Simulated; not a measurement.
# A ladder of settings on random hcp alloy of Ti and Zr (64 atoms), part 2 of 2

One fixed geometry of random hcp alloy of Ti and Zr (64 atoms) is solved on a ladder of settings. A setting counts as converged where the r.m.s. difference of forces stays under 1 % of the r.m.s. force.

Kohn-Sham DFT, PBE, PAW (set soft_2), plane waves.

The cell: 13 Ti and 51 Zr. The host structure and its lattice constant were typed by rule, without a check against the phase diagram.

So far. Step 3 (Support functions low): Forces differ from the reference by 2.3 meV/Å r.m.s., 0.50 % of their size, within a tolerance of 1 %; the energy by -0.33 meV/atom. Step 4 (Functional RPBE): Forces differ from the reference by 13 meV/Å r.m.s., 2.9 % of their size; the pressure by +2.4 GPa.

## Step 5: Γ point alone

Γ alone is the cheapest sampling; it is sound only if the cell is large enough.

This step: Kohn-Sham DFT, PBE, PAW (set soft_2), plane waves.

input.yaml reads:

```yaml
crystal:
  lattice:
    - [12.6996, 0.0, 0.0]
    - [-6.3498, 10.99818, 0.0]
    - [0.0, 0.0, 10.106]
  atoms:
    [... the 64 atom lines of step 2 ...]
kpoints:
  mp_grid: { grid: [1, 1, 1] }
hamiltonian:
  xc: pbe
scf:
  occupations: { method: fermi_dirac, width: 0.1 }
output:
  forces: true
  stress: true
  populations: true
  dos:
    method: { smearing: { sigma: 0.08 } }
    de: 0.1
    projected: { site_lists: { Ti: [Ti], Zr: [Zr] } }
  eigenvalues: true
```

Run with:

```console
$ dft run input.yaml --threads 4 --pin off --max-ram 8192MiB --backend cpu --events-out ev --progress --plain --runs-dir out
```

Numbers of over 12 decimals in the logs are rounded to 6 here.

What it wrote:

```text
[...]
Crystal: 64 atoms, lattice volume = 1411.530 Å³
Basis set: ecut = 420 eV, 27609 PW (Γ), exchange–correlation on 180×180×144 points (8 copies of the dense FFT grid, shifted against one another)
Bands: 461, of which v1, the nominal top of the filled ones, is band 384 counted from 1 (383 counted from 0)
Symmetry: 1 space group operations
[...]
k-points: 1
[...]
SCF iter   1: F=—  HF=-245866.684725 eV  |F-HF|=—  |Δ(HF+E_count)|=         —  Δρ=1.03e-2  dr2=1.41e1  ethr=1.77e-3  ⟨swp⟩=7.0  Hψ=1986  notcnv=0
[...]
SCF iter   8: F=-245866.329025 eV  HF=-245866.329025 eV  |F-HF|=2.53e-8  |Δ(HF+E_count)|=   3.11e-9  Δρ=1.11e-6  dr2=3.43e-8  ethr=1.30e-11  ⟨swp⟩=13.0  Hψ=1931  notcnv=0
SCF 1 converged in 8 iterations: F = -245866.329025 eV  dr2 = 3.43e-8
[...]
SCF converged after 8 iterations
Free energy (F): -245866.329025 eV
[...]
Internal energy: -245863.535219 eV  (E = F + TS)
E sigma→0 (E₀):  -245864.932122 eV
Entropy (-TS):   -2.793806 eV (-43.653 meV/atom)
Fermi energy:    13.768205 eV
[...]
--- Forces (eV/Å), atoms counted from 1 ---
  atom   1  Ti     0.16892235     0.04305039    -0.27466868
  atom   2  Zr     0.54196969     0.03440108     0.44869482
  atom   3  Zr    -0.29878831    -0.19910827     0.31407366
  atom   4  Ti     0.76412825    -0.08541062    -0.01998352
  atom   5  Zr     0.57773435    -0.13695329    -0.55266559
  atom   6  Zr     0.43929905     0.66566596     0.02356028
  atom   7  Zr     0.73080666    -0.07814741     0.59927730
  atom   8  Zr     0.60427545     0.02982564    -0.01925518
  atom   9  Zr     0.24583102     0.79582100     0.58115396
  atom  10  Zr     0.44233521    -0.47607001     0.09863097
  atom  11  Zr     0.22963931    -0.07821260    -0.73854153
  atom  12  Zr     0.68534285    -0.05142859     0.49037386
  atom  13  Zr    -0.96370738     0.05933794     0.01527465
  atom  14  Zr    -0.23341346     0.19119308    -0.55790243
[...]
atom  63  Ti     0.09830859     0.27340925     0.17075224
  atom  64  Zr     0.33260034     0.32193180    -0.21032002
  max |Σ_I F_I| component: 1.91e-5 eV/Å
--- Stress (GPa, compression-positive) ---
        1.525132      -0.027609       0.029072
       -0.027609       1.764838      -0.015210
        0.029072      -0.015210       1.396807
  P = ⅓ Tr σ = 1.5623 GPa (15.623 kbar)
--- Band table (eV) ---
[...]
--- Löwdin populations: 64 sites ---
  site symbol       q [e]
     0     Ti     11.5945
     1     Zr     12.0232
     2     Zr     12.0070
[...]
63     Zr     12.0067
  spilling = 0.006647 (of n_electrons = 768.000000)
```

The job ended after 29 s (4 threads of Arm Neoverse V2, shared host; peak memory 2.1 GiB; 1.9 min of CPU time).

Forces differ from the reference by 56 meV/Å r.m.s., 12 % of their size, far over a tolerance of 1 %; the energy by +26 meV/atom and the pressure by +0.16 GPa. The setting is coarser than the default on purpose.

## Step 6: Dispersion D4

Semilocal functionals miss long-range dispersion, so a term for it is added. Such a term doesn't depend on the density, so the levels stay.

This step: Kohn-Sham DFT, PBE+D4, PAW (set soft_2), plane waves.

input.yaml, the sections that differ from step 5:

```yaml
kpoints:
  mp_grid: { grid: [2, 2, 2] }
hamiltonian:
  xc: pbe
  dispersion: d4
output:
  forces: true
  stress: true
  populations: true
  dos:
    method: { smearing: { sigma: 0.15 } }
    de: 0.1
    projected: { site_lists: { Ti: [Ti], Zr: [Zr] } }
  eigenvalues: true
# crystal, scf: as in step 5
```

What it wrote:

```text
[...]
Crystal: 64 atoms, lattice volume = 1411.530 Å³
Basis set: ecut = 420 eV, 27609 PW (Γ), exchange–correlation on 180×180×144 points (8 copies of the dense FFT grid, shifted against one another)
Bands: 461, of which v1, the nominal top of the filled ones, is band 384 counted from 1 (383 counted from 0)
Symmetry: 1 space group operations
[...]
k-points: 8
[...]
SCF iter   1: F=—  HF=-245881.315640 eV  |F-HF|=—  |Δ(HF+E_count)|=         —  Δρ=8.74e-3  dr2=1.00e1  ethr=1.77e-3  ⟨swp⟩=6.6  Hψ=14266  notcnv=0
[...]
SCF iter   7: F=—  HF=-245881.062292 eV  |F-HF|=—  |Δ(HF+E_count)|=   2.72e-7  Δρ=3.33e-6  dr2=4.66e-7  ethr=5.56e-10  ⟨swp⟩=2.8  Hψ=5300  notcnv=0
SCF iter   8: F=-245881.062292 eV  HF=-245881.062292 eV  |F-HF|=1.04e-8  |Δ(HF+E_count)|=   1.60e-7  Δρ=7.72e-7  dr2=1.55e-8  ethr=1.30e-11  ⟨swp⟩=8.1  Hψ=12016  notcnv=0
SCF 1 converged in 8 iterations: F = -245881.062292 eV  dr2 = 1.55e-8
[...]
SCF converged after 8 iterations
Free energy (F): -245881.062292 eV
[...]
Internal energy: -245878.714917 eV  (E = F + TS)
E sigma→0 (E₀):  -245879.888605 eV
Entropy (-TS):   -2.347376 eV (-36.678 meV/atom)
Fermi energy:    13.870411 eV
[...]
Σ components = -245881.062292   (vs F -245881.062292, Δ=0.00e0)
--- Forces (eV/Å), atoms counted from 1 ---
  atom   1  Ti     0.20979523     0.00254319    -0.30070917
  atom   2  Zr     0.58931507     0.02605930     0.52458766
  atom   3  Zr    -0.27219882    -0.17034512     0.31640327
  atom   4  Ti     0.83586267    -0.12423956    -0.00998760
[...]
atom  64  Zr     0.36006428     0.32062352    -0.25516817
  max |Σ_I F_I| component: 9.93e-6 eV/Å
--- Stress (GPa, compression-positive) ---
       -0.409164      -0.014836       0.037496
       -0.014836      -0.089522       0.011596
        0.037496       0.011596       0.268749
  P = ⅓ Tr σ = -0.0766 GPa (-0.766 kbar)
--- Band table (eV; the first three rows and the last of 8) ---
[...]
--- Löwdin populations: 64 sites ---
  site symbol       q [e]
     0     Ti     11.6096
     1     Zr     12.0195
     2     Zr     11.9955
[...]
63     Zr     11.9994
  spilling = 0.006556 (of n_electrons = 768.000000)
```

The job ended after 4.7 min (4 threads; peak memory 5.5 GiB).

Forces differ from the reference by 0.92 meV/Å r.m.s., 0.20 % of their size; the pressure by -1.5 GPa.

## Step 7: Cutoff 200 eV

The basis is cut, and this run measures the price in accuracy. It goes from 420 to 200 eV.

This step: Kohn-Sham DFT, PBE, PAW (set soft_2), plane waves.

input.yaml, the sections that differ from step 6:

```yaml
hamiltonian:
  xc: pbe
output:
  forces: true
  stress: true
  populations: intrinsic
  dos:
    method: { smearing: { sigma: 0.1 } }
    de: 0.1
    projected: { site_lists: { Ti: [Ti], Zr: [Zr] } }
  eigenvalues: true
basis:
  ecutwfc: "200 eV"
# crystal, kpoints, scf: as in step 6
```

What it wrote:

```text
Warning: basis.ecutwfc = 200 eV is below the records' recommended 420 eV, and the density's cutoff is lower with it unless basis.ecutrho_ratio is high enough to keep the records' density cutoff: compare with a run at a higher cutoff
[...]
Crystal: 64 atoms, lattice volume = 1411.530 Å³
Basis set: ecut = 200 eV, 9089 PW (Γ), exchange–correlation on 120×120×96 points (8 copies of the dense FFT grid, shifted against one another)
Bands: 461, of which v1, the nominal top of the filled ones, is band 384 counted from 1 (383 counted from 0)
Symmetry: 1 space group operations
[...]
k-points: 8
[...]
SCF iter   1: F=—  HF=-245749.309952 eV  |F-HF|=—  |Δ(HF+E_count)|=         —  Δρ=5.91e-2  dr2=9.50e1  ethr=1.77e-3  ⟨swp⟩=7.1  Hψ=14722  notcnv=0
[...]
SCF iter  11: F=-245738.370788 eV  HF=-245738.370788 eV  |F-HF|=6.29e-9  |Δ(HF+E_count)|=   5.15e-9  Δρ=4.93e-7  dr2=7.58e-9  ethr=1.30e-11  ⟨swp⟩=9.8  Hψ=10193  notcnv=0
SCF 1 converged in 11 iterations: F = -245738.370788 eV  dr2 = 7.58e-9
[...]
SCF converged after 11 iterations
Free energy (F): -245738.370788 eV
[...]
Internal energy: -245735.864727 eV  (E = F + TS)
E sigma→0 (E₀):  -245737.117758 eV
Entropy (-TS):   -2.506061 eV (-39.157 meV/atom)
Fermi energy:    13.928020 eV
[...]
--- Forces (eV/Å), atoms counted from 1 ---
  atom   1  Ti     0.26049905     0.00341904    -0.42999615
  atom   2  Zr     0.65220668     0.02941024     0.70792743
  atom   3  Zr    -0.32721165    -0.19226124     0.34564368
  atom   4  Ti     1.03875695    -0.27007906     0.03111022
  atom   5  Zr     0.64105194    -0.02933290    -0.61901328
  atom   6  Zr     0.53739591     0.70368443    -0.00210035
  atom   7  Zr     0.92337518    -0.19978960     0.69904584
  atom   8  Zr     0.63059057    -0.00986439    -0.00304837
  atom   9  Zr     0.36381227     0.95487297     0.64678677
  atom  10  Zr     0.39145620    -0.45434888     0.07457797
  atom  11  Zr     0.19614280    -0.16617067    -0.85628607
  atom  12  Zr     0.84838507    -0.03850435     0.65536453
  atom  13  Zr    -0.97469321     0.05044289     0.00952011
  atom  14  Zr    -0.25777618     0.09763796    -0.66623081
[...]
atom  63  Ti     0.08883219     0.20868052     0.34842652
  atom  64  Zr     0.43471199     0.36739786    -0.28318075
  max |Σ_I F_I| component: 2.32e-5 eV/Å
--- Stress (GPa, compression-positive) ---
       -1.282828      -0.012096       0.034480
       -0.012096      -0.775348      -0.029430
        0.034480      -0.029430       1.194734
  P = ⅓ Tr σ = -0.2878 GPa (-2.878 kbar)
--- Band table (eV; the first three rows and the last of 8) ---
[...]
--- intrinsic populations: 64 sites ---
  site symbol       q [e]
     0     Ti     11.7301
     1     Zr     12.0875
     2     Zr     12.0653
[...]
63     Zr     12.0690
  spilling = 0.000000 (of n_electrons = 768.000000)
```

Run time: 1.8 min. Hardware: 4 threads; peak memory 5.5 GiB; 7.2 min of CPU time.

The program notes that the cutoff lies under the one recommended for these potentials.

Forces differ from the reference by 72 meV/Å r.m.s., 16 % of their size, far over a tolerance of 1 %; the energy by +2026 meV/atom and the pressure by -1.7 GPa. The setting is coarser than the default on purpose.

## Step 8: Cost against change

Each row is set against the plane-wave reference (Kohn-Sham DFT, PBE, PAW (set soft_2), plane waves; r.m.s. force component 0.456 eV/Å). Energies are set beside the reference only for runs with its functional, potentials and electron count. The program adds a Pulay correction for the finite basis to its stress, so pressure follows the cutoff otherwise than in a code without one. Times are for 4 threads of Arm Neoverse V2, shared host. The reference's time includes the DOS, ELF and grids, which some other runs skip.

| run | Δ force, r.m.s. (meV/Å) | share of r.m.s. force (%) | Δ energy (meV/atom) | Δ pressure (GPa) | cycles | time | host memory (GiB) |
| --- | --- | --- | --- | --- | --- | --- | --- |
| reference | - | - | - | - | 8 | 5.2 min | 5.5 |
| support functions low | 2.26 | 0.495 | -0.333 | 0.007 | 9 | 2.8 min | 3.7 |
| functional RPBE | 13.3 | 2.92 | - | 2.36 | 8 | 5 min | 5.5 |
| Γ point alone | 55.8 | 12.2 | 26.3 | 0.163 | 8 | 29 s | 2.1 |
| dispersion D4 | 0.915 | 0.201 | - | -1.48 | 8 | 4.7 min | 5.5 |
| cutoff 200 eV | 71.7 | 15.7 | 2026 | -1.69 | 11 | 1.8 min | 5.5 |

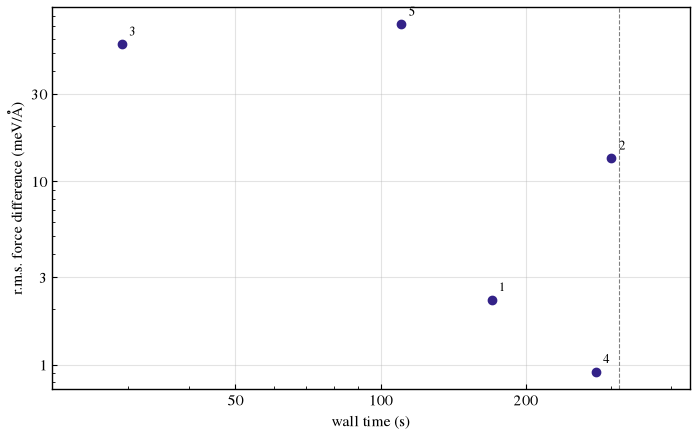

Force difference from the reference against wall time; the dashed line marks the reference's time. Points: 1 support functions low; 2 functional RPBE; 3 Γ point alone; 4 dispersion D4; 5 cutoff 200 eV.

## Step 9: The reference in detail

With the settings judged, the reference run is read for its physics.

Length of the force by element:

| element | coordination | atoms | mean length of the force (eV/Å) | spread | least | most |
| --- | --- | --- | --- | --- | --- | --- |
| Ti | all | 13 | 0.464 | 0.156 | 0.235 | 0.847 |
| Zr | all | 51 | 0.790 | 0.314 | 0.0373 | 1.59 |

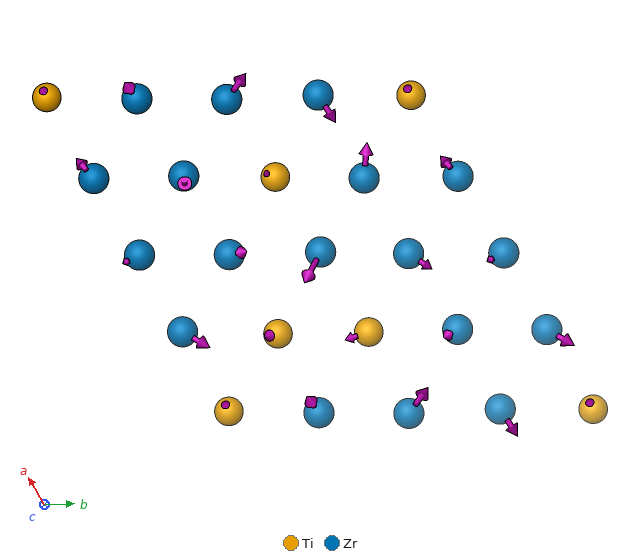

Forces as arrows; the longest in the cell is 1.59 eV/Å. Drawn is a slice 4 Å thick, seen along the normal of the ab plane.

States in the cell by windows of 1 eV, zero at the Fermi level; the larger projections on atomic orbitals stand beside the total:

| from (eV) | to (eV) | total | Zr d | Ti d | Zr s | Ti s |
| --- | --- | --- | --- | --- | --- | --- |
| -10 | -6 | 0.0 | 0.0 | 0.0 | 0.0 | 0.0 |
| -6 | -5 | 2.2 | 0.0 | 0.0 | 1.7 | 0.5 |
| -5 | -4 | 8.1 | 0.3 | 0.0 | 5.8 | 1.7 |
| -4 | -3 | 20.7 | 5.6 | 0.5 | 10.6 | 3.3 |
| -3 | -2 | 67.1 | 45.2 | 5.0 | 12.5 | 3.1 |
| -2 | -1 | 74.3 | 53.6 | 11.7 | 5.3 | 1.3 |
| -1 | 0 | 81.6 | 54.5 | 18.5 | 3.6 | 0.8 |

Between -26 and -10 eV lie 1 more states.

The stored curve holds about 255 of the 768 electrons; the rest, give or take the few that broadening carries across the Fermi level, lie in deeper levels below its range.

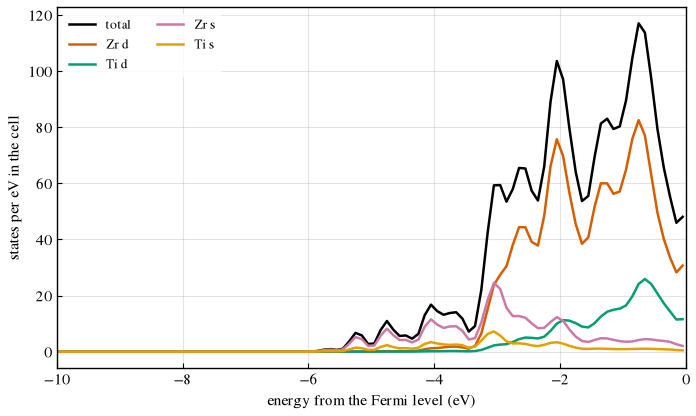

Total and projected density of states, with the broadening of the input.

The levels nearest the highest filled one (over half full), pooled over k-points and spins:

| level less the highest filled one (eV) | occupation |
| --- | --- |
| -0.0195 | 1.10 |
| -0.0167 | 1.09 |
| -0.0135 | 1.07 |
| -0.0117 | 1.06 |
| -0.0012 | 1.01 |
| 0 | 1.01 |
| 0.0111 | 0.95 |
| 0.0237 | 0.888 |
| 0.0257 | 0.878 |
| 0.0294 | 0.86 |
| 0.0431 | 0.794 |
| 0.0445 | 0.787 |

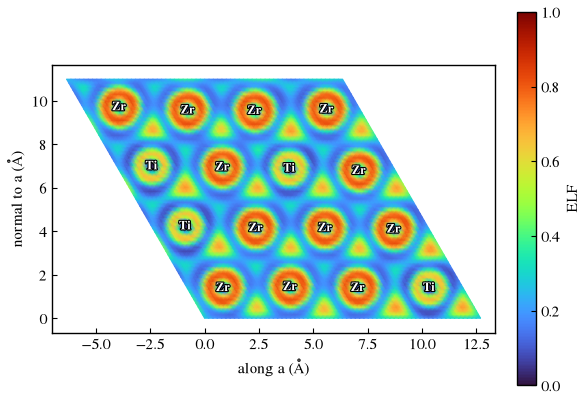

ELF in the ab plane at fractional z = 0.000, with atoms of Ti and Zr within 0.2 Å of it. It is the smooth field of the valence electrons, not physical close to the nuclei. The map starts off the cell's origin, so that atoms lie inside it.

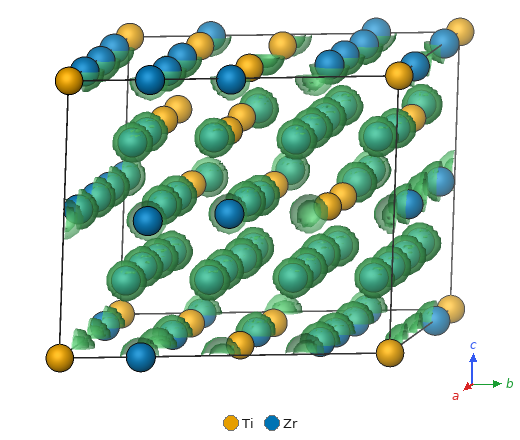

Surface of ELF = 0.75.

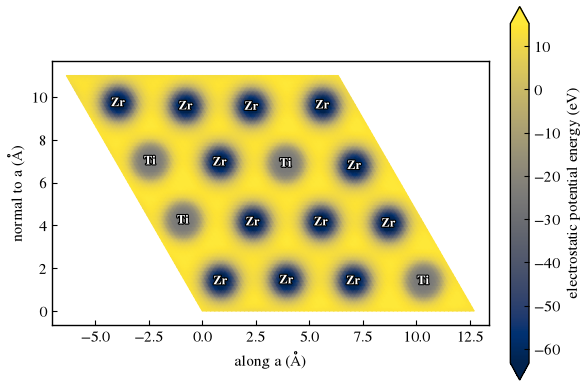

Electrostatic potential energy in the ab plane at fractional z = 0.000, with atoms of Ti and Zr within 0.2 Å of it. With pseudopotentials it is smooth inside the atoms' cores, unlike the true potential. The map starts off the cell's origin, so that atoms lie inside it.

Within 0.4 eV of the Fermi level the largest share is Zr d (66 % of the projected weight).

## Step 10: Local order

Bonds and neighbours are counted at the geometry of the runs.

Density 6.21 g/cm³, 22.06 Å³ an atom.

Pair distribution functions g(r), in bins of 0.2 Å:

| r (Å) | total | Zr-Zr | Zr-Ti | Ti-Ti |
| --- | --- | --- | --- | --- |
| 2.90 | 0.37 | 0.39 | 0.29 | 0.75 |
| 3.10 | 7.80 | 8.22 | 6.55 | 11.56 |
| 3.30 | 2.44 | 2.25 | 2.87 | 1.88 |
| 3.50 | 0.00 | 0.00 | 0.00 | 0.00 |
| 3.70 | 0.00 | 0.00 | 0.00 | 0.00 |
| 3.90 | 0.00 | 0.00 | 0.00 | 0.00 |
| 4.10 | 0.00 | 0.00 | 0.00 | 0.00 |
| 4.30 | 0.55 | 0.57 | 0.58 | 0.00 |
| 4.50 | 2.04 | 2.05 | 2.00 | 2.29 |
| 4.70 | 0.06 | 0.04 | 0.08 | 0.30 |
| 4.90 | 0.19 | 0.19 | 0.21 | 0.00 |
| 5.10 | 0.47 | 0.49 | 0.36 | 1.04 |
| 5.30 | 0.83 | 0.72 | 1.01 | 1.16 |
| 5.50 | 4.19 | 4.29 | 4.05 | 3.73 |
| 5.70 | 0.33 | 0.34 | 0.34 | 0.21 |
| 5.90 | 1.91 | 1.93 | 1.93 | 1.33 |
| 6.10 | 1.01 | 0.91 | 1.20 | 1.08 |
| 6.30 | 0.95 | 0.96 | 0.96 | 0.66 |
| 6.50 | 0.34 | 0.33 | 0.39 | 0.16 |
| 6.70 | 0.00 | 0.00 | 0.00 | 0.00 |
| 6.90 | 0.38 | 0.35 | 0.47 | 0.14 |
| 7.10 | 1.66 | 1.65 | 1.70 | 1.45 |
| 7.30 | 0.36 | 0.34 | 0.41 | 0.37 |
| 7.50 | 1.53 | 1.54 | 1.58 | 1.07 |
| 7.70 | 1.16 | 1.14 | 1.22 | 0.99 |
| 7.90 | 0.76 | 0.78 | 0.76 | 0.43 |

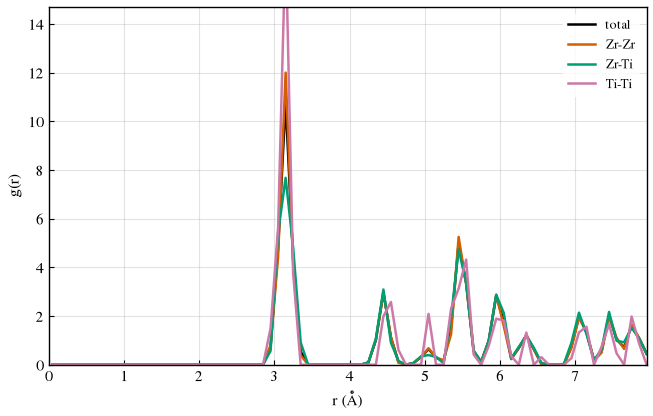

Pair distribution functions, with peaks cut at 14.

Neighbours by pair of elements; one cutoff, the widest of the pairs' first minima of g(r), serves all pairs of this metal:

| pair A-B | cutoff (Å) | bonds | mean length (Å) | spread (Å) | shortest (Å) | B about A | A about B |
| --- | --- | --- | --- | --- | --- | --- | --- |
| Zr-Zr | 3.68 | 249 | 3.15 | 0.075 | 2.92 | 9.77 | 9.77 |
| Zr-Ti | 3.68 | 114 | 3.16 | 0.085 | 2.98 | 2.23 | 8.77 |
| Ti-Ti | 3.68 | 21 | 3.14 | 0.066 | 2.98 | 3.23 | 3.23 |

How many atoms have how many bonded neighbours:

| element | mean | 12 |
| --- | --- | --- |
| Ti | 12 | 13 |
| Zr | 12 | 51 |

For some of the pairs, g(r) has its first main peak near 3.14 Å (Zr-Zr), 3.14 Å (Zr-Ti) and 3.13 Å (Ti-Ti). By these cutoffs all Ti atoms have 12 and all Zr atoms have 12 bonded neighbours.

The surroundings of Zr41, which bears the longest force, nearest first, numbered as they follow in the input and with coordinates relative to it.

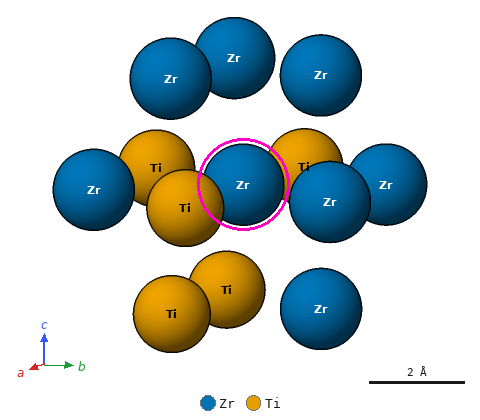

The atoms of the table, within 3.3 Å (arrows a, b, c point along x, y, z); some may hide others; the central atom is ringed.

| atom | x | y | z | distance (Å) | bonds | Fx | Fy | Fz (eV/Å) |
| --- | --- | --- | --- | --- | --- | --- | --- | --- |
| Zr41 | 0.00 | 0.00 | 0.00 | 0.00 | 12 | -0.48 | -0.98 | -1.17 |
| Zr61 | 1.47 | 2.60 | -0.02 | 2.99 | 12 | 0.87 | 0.59 | -0.16 |
| Zr42 | -0.09 | 1.74 | 2.43 | 2.99 | 12 | 0.45 | 0.48 | 1.10 |
| Zr38 | 1.53 | -1.03 | 2.42 | 3.05 | 12 | 0.44 | 0.52 | 0.17 |
| Zr45 | -1.59 | 2.62 | -0.07 | 3.06 | 12 | -0.62 | 0.31 | -0.14 |
| Ti57 | 3.07 | -0.06 | -0.09 | 3.08 | 12 | 0.10 | -0.10 | 0.19 |
| Zr22 | -1.65 | -0.90 | 2.44 | 3.08 | 12 | -0.30 | -0.89 | 0.20 |
| Zr44 | -0.02 | 1.77 | -2.57 | 3.12 | 12 | -0.19 | -0.37 | -0.93 |
| Zr37 | 1.53 | -2.80 | -0.06 | 3.19 | 12 | -0.09 | 0.41 | -0.55 |
| Ti40 | 1.55 | -1.00 | -2.62 | 3.20 | 12 | -0.25 | -0.16 | 0.47 |
| Ti21 | -1.72 | -2.71 | -0.04 | 3.21 | 12 | 0.15 | -0.30 | -0.52 |
| Ti24 | -1.71 | -1.10 | -2.54 | 3.26 | 12 | 0.28 | 0.04 | -0.13 |
| Ti25 | -3.26 | 0.05 | -0.07 | 3.26 | 12 | 0.13 | -0.58 | -0.08 |

The column of bonds counts only the pairs Zr-Zr within 3.68 Å, Zr-Ti within 3.68 Å, Ti-Ti within 3.68 Å; other neighbours, such as metal atoms beside each other in a compound, aren't counted, and periodic images can show an atom twice.

## Step 11: Results

```
free energy per atom        : -3841.6877 eV/atom
density                     : 6.205 g/cm³
pressure                    : 1.4 GPa
r.m.s. force component      : 0.4563 eV/Å
wall time of the 6 DFT runs : 20 min
```

No finished run tests a higher cutoff or a denser k-mesh on its own, so convergence there is open, and in a cell without a clear gap sampling can be the largest error. Of the numerical variants, support functions low (0.50 %) stays within 1 % of the reference; Γ point alone (12 %) and cutoff 200 eV (16 %) lie over 1 %. Among the changes of functional, dispersion, potentials or spin set against this reference, functional RPBE moves the forces most, by 13 meV/Å r.m.s. (2.9 %). Differences between support functions and plane waves include what basis error the plane-wave run still has.

253 levels are partly filled, by over 2 % (on the run's k-points), as in a metal. Counting bonds as in the table, all Ti atoms have 12 and all Zr atoms have 12 bonded neighbours.

What to keep in mind: The geometry was built by rule, was displaced at random and isn't relaxed at this level: its force components are 0.46 eV/Å r.m.s.

[Logs are printed without paths, hosts, clocks, repeated set-up lines and the standing remarks that a program may print on its own settings, such as how far it seeks lower states.]

[Hosts, paths, dates, database ids (printed as entryN), source tags and the programs' standing remarks are cut or masked in the printed files.]
